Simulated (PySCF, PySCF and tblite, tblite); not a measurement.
# C₅H₁₀N₂O: conformers and averaged spectra

Aim: find the conformers of C₅H₁₀N₂O (`[H]/N=C\[C@@H](CC)NC=O`), weigh them, and average their properties.

Programs: PySCF 2.14.0 with density-fitted response routines of our own, and tblite 0.8.0. All values are computed, except where a source is named. Atoms count from 0 throughout.

### 1 The molecule as given

18 atoms, charge 0, multiplicity 1; geometry from: MMFF94s geometry.

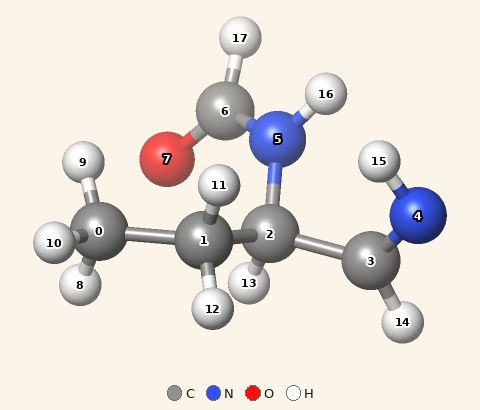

The starting geometry (carbon grey, nitrogen blue, oxygen red, hydrogen white), atoms numbered.

### 2 GFN2-xTB relaxation, conformer 1

The job: settings as JSON, then the geometry in Å.

```
{"job": {"xc": "GFN2-xTB", "basis": "xTB", "kind": "relax"}, "charge": 0, "multiplicity": 1}
C      0.157200    -1.607000     1.313800
C     -0.421200    -1.133600    -0.029000
C     -0.516000     0.382500    -0.124800
C     -1.325600     0.780300    -1.369900
N     -0.972900     0.479000    -2.566100
N      0.763200     1.035800    -0.275000
C      1.441200     1.566400     0.794200
O      1.068200     1.538800     1.963300
H     -0.434200    -1.214500     2.151400
H      1.183700    -1.288200     1.444800
H      0.123700    -2.699000     1.368700
H      0.205600    -1.542300    -0.824600
H     -1.416900    -1.580600    -0.136300
H     -1.043500     0.794700     0.741500
H     -2.252500     1.359900    -1.193600
H     -0.112400    -0.072900    -2.569600
H      1.154800     1.176600    -1.196000
H      2.388700     2.030300     0.495600
```

The run is started by

```sh
OMP_NUM_THREADS=1 python ens_run.py task.json out
```

This one command runs the whole study; its stages follow in the order run.

The program printed:

```text
step      E/eV     max force
  0    -698.64453    2.196
  1    -698.71935    2.016
  2    -698.76651    0.551
  3    -698.77551    0.325
  4    -698.78383    0.309
  5    -698.79245    0.411
  6    -698.79683    0.239
  7    -698.80065    0.178
  8    -698.80431    0.154
  9    -698.80592    0.112
 10    -698.80712    0.086
 11    -698.80798    0.079
 12    -698.80903    0.109
 13    -698.81036    0.122
 14    -698.81211    0.111
 15    -698.81403    0.114
 16    -698.81572    0.098
 17    -698.81700    0.088
 18    -698.81807    0.070
 19    -698.81916    0.103
 20    -698.82034    0.106
 21    -698.82153    0.072
 22    -698.82261    0.078
 23    -698.82358    0.074
 24    -698.82456    0.070
 25    -698.82561    0.072
 26    -698.82662    0.087
 27    -698.82752    0.079
 28    -698.82839    0.069
 29    -698.82936    0.080
 30    -698.83044    0.082
 31    -698.83144    0.080
 32    -698.83223    0.069
 33    -698.83288    0.058
 34    -698.83361    0.063
 35    -698.83445    0.087
 36    -698.83497    0.120
 37    -698.83573    0.113
 38    -698.83623    0.096
 39    -698.83728    0.063
 40    -698.83780    0.062
 41    -698.83852    0.072
 42    -698.83903    0.064
 43    -698.83985    0.083
 44    -698.84093    0.100
 45    -698.84212    0.086
 46    -698.84293    0.054
 47    -698.84342    0.112
 48    -698.84373    0.081
 49    -698.84436    0.065
 50    -698.84515    0.154
 51    -698.84575    0.120
 52    -698.84659    0.061
 53    -698.84752    0.071
 54    -698.84770    0.188
 55    -698.84903    0.126
 56    -698.84967    0.087
 57    -698.85117    0.328
 58    -698.85292    0.137
 59    -698.85491    0.112
 60    -698.85731    0.124
 61    -698.85924    0.128
 62    -698.86254    0.200
 63    -698.86340    0.311
 64    -698.86681    0.152
 65    -698.86865    0.098
 66    -698.87064    0.116
 67    -698.87302    0.147
 68    -698.87441    0.186
 69    -698.87569    0.084
 70    -698.87779    0.109
 71    -698.87932    0.217
 72    -698.87915    0.270
 73    -698.88227    0.156
 74    -698.88353    0.110
 75    -698.88639    0.080
 76    -698.88807    0.127
 77    -698.88926    0.105
 78    -698.89070    0.088
 79    -698.89270    0.071
 80    -698.89416    0.071
 81    -698.89526    0.078
 82    -698.89626    0.085
 83    -698.89755    0.078
 84    -698.89872    0.203
 85    -698.90020    0.135
 86    -698.90190    0.102
 87    -698.90524    0.146
 88    -698.90735    0.144
 89    -698.91218    0.136
 90    -698.91552    0.124
 91    -698.91665    0.158
 92    -698.91907    0.100
 93    -698.92153    0.107
 94    -698.92385    0.081
 95    -698.92507    0.160
 96    -698.92596    0.086
 97    -698.92683    0.079
 98    -698.92743    0.070
 99    -698.92806    0.072
100    -698.92891    0.077
101    -698.92994    0.061
102    -698.93079    0.064
103    -698.93131    0.071
104    -698.93171    0.054
105    -698.93211    0.047
106    -698.93268    0.050
107    -698.93311    0.068
108    -698.93364    0.084
109    -698.93416    0.075
110    -698.93481    0.060
111    -698.93548    0.058
112    -698.93612    0.056
113    -698.93664    0.066
114    -698.93715    0.065
115    -698.93772    0.057
116    -698.93854    0.059
117    -698.93940    0.070
118    -698.94050    0.084
119    -698.94157    0.086
120    -698.94245    0.055
121    -698.94282    0.125
122    -698.94312    0.078
123    -698.94338    0.039
124    -698.94338    0.038
125    -698.94346    0.036
126    -698.94361    0.032
127    -698.94369    0.026
128    -698.94378    0.035
129    -698.94394    0.041
130    -698.94412    0.057
131    -698.94436    0.064
132    -698.94457    0.049
133    -698.94476    0.040
134    -698.94495    0.036
135    -698.94515    0.041
136    -698.94537    0.040
137    -698.94552    0.033
138    -698.94563    0.028
139    -698.94575    0.028
140    -698.94587    0.030
141    -698.94597    0.023
142    -698.94606    0.025
143    -698.94615    0.028
144    -698.94626    0.028
145    -698.94636    0.023
146    -698.94643    0.018
147    -698.94648    0.016
148    -698.94652    0.016
149    -698.94656    0.016
150    -698.94660    0.014
151    -698.94663    0.013
152    -698.94665    0.013
153    -698.94668    0.011
154    -698.94670    0.011
155    -698.94672    0.014
156    -698.94675    0.015
157    -698.94678    0.016
158    -698.94683    0.016
159    -698.94687    0.012
160    -698.94690    0.010
161    -698.94693    0.013
162    -698.94695    0.013
163    -698.94698    0.010
164    -698.94699    0.006
165    -698.94700    0.006
166    -698.94700    0.006
167    -698.94701    0.006
168    -698.94701    0.005
169    -698.94702    0.006
170    -698.94703    0.005
171    -698.94703    0.006
172    -698.94704    0.009
173    -698.94705    0.009
174    -698.94707    0.010
175    -698.94709    0.012
176    -698.94712    0.012
177    -698.94714    0.015
178    -698.94717    0.015
179    -698.94720    0.014
180    -698.94724    0.013
181    -698.94727    0.013
182    -698.94730    0.010
183    -698.94733    0.010
184    -698.94735    0.009
185    -698.94736    0.008
186    -698.94737    0.008
187    -698.94738    0.008
188    -698.94739    0.006
189    -698.94739    0.007
190    -698.94740    0.005
191    -698.94741    0.005
192    -698.94741    0.005
193    -698.94741    0.005
194    -698.94742    0.004
195    -698.94742    0.004
```

It took 1.1 s on 1 thread of Arm Neoverse V1, shared host.

The energy fell by 0.303 eV, and the atoms moved 0.69 Å (root mean square).

GFN2-xTB relaxation, conformer 2:

The job: settings as JSON, then the geometry in Å.

```
{"job": {"xc": "GFN2-xTB", "basis": "xTB", "kind": "relax"}, "charge": 0, "multiplicity": 1}
C      2.030500     0.032000    -0.047500
C      0.859600     0.302600    -1.013400
C     -0.497700     0.387200    -0.319800
C     -0.580000     1.584100     0.619400
N     -1.320500     1.587300     1.699200
N     -0.841500    -0.825000     0.406800
C     -1.465700    -1.877500    -0.196400
O     -1.830300    -1.910300    -1.351900
H      2.969200    -0.006800    -0.601700
H      1.898700    -0.922600     0.476100
H      2.106500     0.824600     0.702100
H      1.062100     1.227700    -1.542900
H      0.840000    -0.503200    -1.741000
H     -1.261000     0.560200    -1.099800
H     -0.007700     2.488800     0.366700
H     -1.847200     0.708400     1.762300
H     -0.513500    -0.920000     1.368800
H     -1.610400    -2.731200     0.501300
```

The program printed:

```text
step      E/eV     max force
  0    -698.71502    3.447
  1    -698.78794    3.281
  2    -698.85658    0.457
  3    -698.86709    0.273
  4    -698.88077    0.249
  5    -698.88413    0.242
  6    -698.88959    0.213
  7    -698.89344    0.209
  8    -698.89714    0.167
  9    -698.89942    0.134
 10    -698.90087    0.124
 11    -698.90257    0.110
 12    -698.90365    0.088
 13    -698.90441    0.066
 14    -698.90510    0.071
 15    -698.90588    0.092
 16    -698.90660    0.078
 17    -698.90722    0.070
 18    -698.90790    0.081
 19    -698.90879    0.074
 20    -698.90978    0.092
 21    -698.91065    0.073
 22    -698.91128    0.059
 23    -698.91177    0.051
 24    -698.91217    0.055
 25    -698.91244    0.047
 26    -698.91266    0.034
 27    -698.91266    0.034
 28    -698.91277    0.032
 29    -698.91305    0.049
 30    -698.91315    0.044
 31    -698.91329    0.059
 32    -698.91397    0.061
 33    -698.91417    0.058
 34    -698.91448    0.041
 35    -698.91481    0.046
 36    -698.91516    0.055
 37    -698.91542    0.038
 38    -698.91569    0.049
 39    -698.91601    0.064
 40    -698.91641    0.068
 41    -698.91679    0.050
 42    -698.91711    0.049
 43    -698.91741    0.044
 44    -698.91773    0.054
 45    -698.91809    0.053
 46    -698.91846    0.048
 47    -698.91883    0.046
 48    -698.91921    0.053
 49    -698.91967    0.067
 50    -698.92026    0.060
 51    -698.92102    0.078
 52    -698.92201    0.098
 53    -698.92321    0.095
 54    -698.92436    0.067
 55    -698.92521    0.047
 56    -698.92574    0.042
 57    -698.92611    0.037
 58    -698.92646    0.058
 59    -698.92646    0.081
 60    -698.92694    0.043
 61    -698.92708    0.035
 62    -698.92737    0.040
 63    -698.92752    0.046
 64    -698.92781    0.046
 65    -698.92799    0.031
 66    -698.92818    0.033
 67    -698.92834    0.035
 68    -698.92853    0.036
 69    -698.92867    0.027
 70    -698.92875    0.018
 71    -698.92880    0.018
 72    -698.92887    0.024
 73    -698.92895    0.031
 74    -698.92904    0.030
 75    -698.92914    0.028
 76    -698.92926    0.026
 77    -698.92939    0.033
 78    -698.92954    0.035
 79    -698.92968    0.032
 80    -698.92984    0.032
 81    -698.93001    0.049
 82    -698.93020    0.044
 83    -698.93036    0.049
 84    -698.93047    0.023
 85    -698.93055    0.022
 86    -698.93065    0.030
 87    -698.93078    0.031
 88    -698.93091    0.032
 89    -698.93102    0.027
 90    -698.93110    0.017
 91    -698.93116    0.022
 92    -698.93121    0.017
 93    -698.93127    0.023
 94    -698.93133    0.022
 95    -698.93138    0.025
 96    -698.93144    0.018
 97    -698.93149    0.015
 98    -698.93155    0.018
 99    -698.93161    0.026
100    -698.93170    0.025
101    -698.93184    0.023
102    -698.93198    0.024
103    -698.93209    0.026
104    -698.93216    0.022
105    -698.93223    0.022
106    -698.93230    0.018
107    -698.93236    0.020
108    -698.93240    0.013
109    -698.93242    0.010
110    -698.93243    0.008
111    -698.93245    0.010
112    -698.93247    0.012
113    -698.93248    0.010
114    -698.93249    0.009
115    -698.93251    0.009
116    -698.93252    0.010
117    -698.93254    0.009
118    -698.93255    0.010
119    -698.93257    0.012
120    -698.93259    0.012
121    -698.93261    0.010
122    -698.93262    0.008
123    -698.93263    0.007
124    -698.93264    0.006
125    -698.93264    0.007
126    -698.93265    0.008
127    -698.93266    0.006
128    -698.93266    0.007
129    -698.93267    0.006
130    -698.93267    0.004
```

Run time: 0.72 s. Hardware: 1 thread of Arm Neoverse V1, shared host.

Gain 0.218 eV; displacement 0.29 Å root mean square.

### 3 GFN2-xTB relaxation, conformer 3

The job: settings as JSON, then the geometry in Å.

```
{"job": {"xc": "GFN2-xTB", "basis": "xTB", "kind": "relax"}, "charge": 0, "multiplicity": 1}
C     -2.064000    -0.848700    -0.909300
C     -0.562900    -0.751100    -1.044500
C      0.093500    -0.035300     0.151800
C     -0.220600     1.468500     0.128300
N      0.015700     2.240300     1.149900
N      1.530300    -0.154900     0.103600
C      2.290900    -0.092100     1.245100
O      1.848400     0.061600     2.380500
H     -2.527900     0.143600    -0.894300
H     -2.362600    -1.371100     0.013500
H     -2.491800    -1.399800    -1.758700
H     -0.157500    -1.776500    -1.102500
H     -0.309500    -0.251700    -1.966400
H     -0.270600    -0.449400     1.094200
H     -0.635300     1.905800    -0.786000
H      0.435100     1.693100     1.925700
H      2.012000    -0.184800    -0.783200
H      3.368000    -0.191100     1.040500
```

The program printed:

```text
step      E/eV     max force
  0    -698.66746    3.125
  1    -698.76821    3.218
  2    -698.84131    0.638
  3    -698.85068    0.273
  4    -698.85791    0.237
  5    -698.86145    0.260
  6    -698.86418    0.180
  7    -698.86714    0.159
  8    -698.87211    0.199
  9    -698.87491    0.173
 10    -698.87696    0.107
 11    -698.87840    0.101
 12    -698.87972    0.105
 13    -698.88064    0.074
 14    -698.88129    0.061
 15    -698.88190    0.087
 16    -698.88260    0.119
 17    -698.88333    0.104
 18    -698.88404    0.057
 19    -698.88474    0.063
 20    -698.88551    0.086
 21    -698.88635    0.108
 22    -698.88716    0.082
 23    -698.88790    0.059
 24    -698.88854    0.056
 25    -698.88902    0.057
 26    -698.88935    0.048
 27    -698.88964    0.045
 28    -698.89001    0.051
 29    -698.89047    0.073
 30    -698.89092    0.061
 31    -698.89124    0.039
 32    -698.89124    0.039
 33    -698.89137    0.036
 34    -698.89178    0.063
 35    -698.89188    0.064
 36    -698.89204    0.054
 37    -698.89245    0.040
 38    -698.89260    0.044
 39    -698.89289    0.044
 40    -698.89309    0.045
 41    -698.89328    0.036
 42    -698.89355    0.040
 43    -698.89383    0.046
 44    -698.89408    0.042
 45    -698.89428    0.034
 46    -698.89446    0.030
 47    -698.89463    0.036
 48    -698.89479    0.031
 49    -698.89492    0.025
 50    -698.89507    0.033
 51    -698.89523    0.037
 52    -698.89540    0.038
 53    -698.89555    0.028
 54    -698.89571    0.031
 55    -698.89590    0.035
 56    -698.89611    0.041
 57    -698.89632    0.038
 58    -698.89652    0.042
 59    -698.89675    0.040
 60    -698.89700    0.043
 61    -698.89726    0.049
 62    -698.89751    0.039
 63    -698.89778    0.043
 64    -698.89811    0.048
 65    -698.89850    0.038
 66    -698.89886    0.048
 67    -698.89914    0.040
 68    -698.89933    0.091
 69    -698.89958    0.035
 70    -698.89976    0.028
 71    -698.89995    0.026
 72    -698.90009    0.028
 73    -698.90033    0.033
 74    -698.90052    0.034
 75    -698.90070    0.034
 76    -698.90091    0.039
 77    -698.90124    0.045
 78    -698.90174    0.057
 79    -698.90235    0.071
 80    -698.90290    0.051
 81    -698.90282    0.146
 82    -698.90354    0.043
 83    -698.90375    0.036
 84    -698.90420    0.045
 85    -698.90438    0.045
 86    -698.90477    0.044
 87    -698.90509    0.063
 88    -698.90540    0.080
 89    -698.90566    0.062
 90    -698.90586    0.059
 91    -698.90604    0.031
 92    -698.90620    0.030
 93    -698.90635    0.034
 94    -698.90655    0.034
 95    -698.90671    0.043
 96    -698.90687    0.033
 97    -698.90705    0.031
 98    -698.90725    0.043
 99    -698.90743    0.045
100    -698.90759    0.046
101    -698.90779    0.034
102    -698.90812    0.106
103    -698.90830    0.041
104    -698.90851    0.032
105    -698.90867    0.050
106    -698.90875    0.024
107    -698.90884    0.035
108    -698.90906    0.040
109    -698.90921    0.034
110    -698.90936    0.034
111    -698.90954    0.034
112    -698.90970    0.033
113    -698.90980    0.040
114    -698.90988    0.018
115    -698.90995    0.022
116    -698.91005    0.022
117    -698.91013    0.019
118    -698.91023    0.018
119    -698.91031    0.020
120    -698.91039    0.023
121    -698.91046    0.032
122    -698.91056    0.026
123    -698.91068    0.022
124    -698.91085    0.029
125    -698.91095    0.028
126    -698.91114    0.028
127    -698.91136    0.034
128    -698.91165    0.041
129    -698.91184    0.087
130    -698.91199    0.105
131    -698.91243    0.053
132    -698.91273    0.032
133    -698.91311    0.043
134    -698.91337    0.060
135    -698.91362    0.038
136    -698.91384    0.089
137    -698.91408    0.041
138    -698.91425    0.027
139    -698.91441    0.030
140    -698.91448    0.027
141    -698.91462    0.024
142    -698.91472    0.025
143    -698.91482    0.020
144    -698.91490    0.020
145    -698.91496    0.015
146    -698.91502    0.016
147    -698.91506    0.010
148    -698.91508    0.009
149    -698.91508    0.008
150    -698.91510    0.008
151    -698.91512    0.009
152    -698.91514    0.011
153    -698.91516    0.012
154    -698.91518    0.013
155    -698.91520    0.013
156    -698.91523    0.011
157    -698.91526    0.010
158    -698.91528    0.009
159    -698.91530    0.012
160    -698.91532    0.016
161    -698.91535    0.022
162    -698.91538    0.028
163    -698.91543    0.035
164    -698.91548    0.028
165    -698.91553    0.027
166    -698.91558    0.017
167    -698.91563    0.015
168    -698.91565    0.012
169    -698.91568    0.014
170    -698.91570    0.014
171    -698.91571    0.009
172    -698.91572    0.005
173    -698.91573    0.007
174    -698.91573    0.007
175    -698.91574    0.008
176    -698.91575    0.008
177    -698.91575    0.006
178    -698.91576    0.006
179    -698.91576    0.005
180    -698.91577    0.004
181    -698.91577    0.004
```

Wall time 1 s (1 thread of Arm Neoverse V1, shared host).

Relaxing gained 0.248 eV and moved the atoms by 0.56 Å on average (rms).

**GFN2-xTB relaxation, conformer 4**

The job: settings as JSON, then the geometry in Å.

```
{"job": {"xc": "GFN2-xTB", "basis": "xTB", "kind": "relax"}, "charge": 0, "multiplicity": 1}
C      1.350100    -0.741000     1.605500
C      0.838300     0.567500     1.014500
C      0.106900     0.350100    -0.308800
C     -0.294100     1.657100    -0.975400
N     -0.753400     1.784700    -2.140300
N     -1.088400    -0.458300    -0.117800
C     -1.387500    -1.498800    -0.915800
O     -0.709400    -1.888600    -1.833000
H      1.860100    -0.558200     2.548100
H      2.048400    -1.218600     0.922200
H      0.527200    -1.429200     1.786400
H      0.161300     1.054300     1.722400
H      1.677800     1.242300     0.835500
H      0.734700    -0.223400    -1.004100
H     -0.201600     2.567900    -0.362700
H     -0.829400     0.912400    -2.688600
H     -1.734800    -0.162700     0.596500
H     -2.341500    -1.978600    -0.627800
```

The program printed:

```text
step      E/eV     max force
  0    -698.89598    0.502
  1    -698.90228    0.411
  2    -698.90502    0.277
  3    -698.90646    0.129
  4    -698.90702    0.037
  5    -698.90706    0.037
  6    -698.90709    0.016
  7    -698.90711    0.010
  8    -698.90712    0.007
  9    -698.90713    0.008
 10    -698.90713    0.006
 11    -698.90714    0.007
 12    -698.90714    0.008
 13    -698.90715    0.006
 14    -698.90715    0.006
 15    -698.90716    0.006
 16    -698.90716    0.006
 17    -698.90717    0.006
 18    -698.90717    0.005
 19    -698.90718    0.004
```

It took 0.1 s on 1 thread of Arm Neoverse V1, shared host.

Relaxing gained 0.011 eV and moved the atoms by 0.01 Å on average (rms).

(Continued in part 2 of 3.)
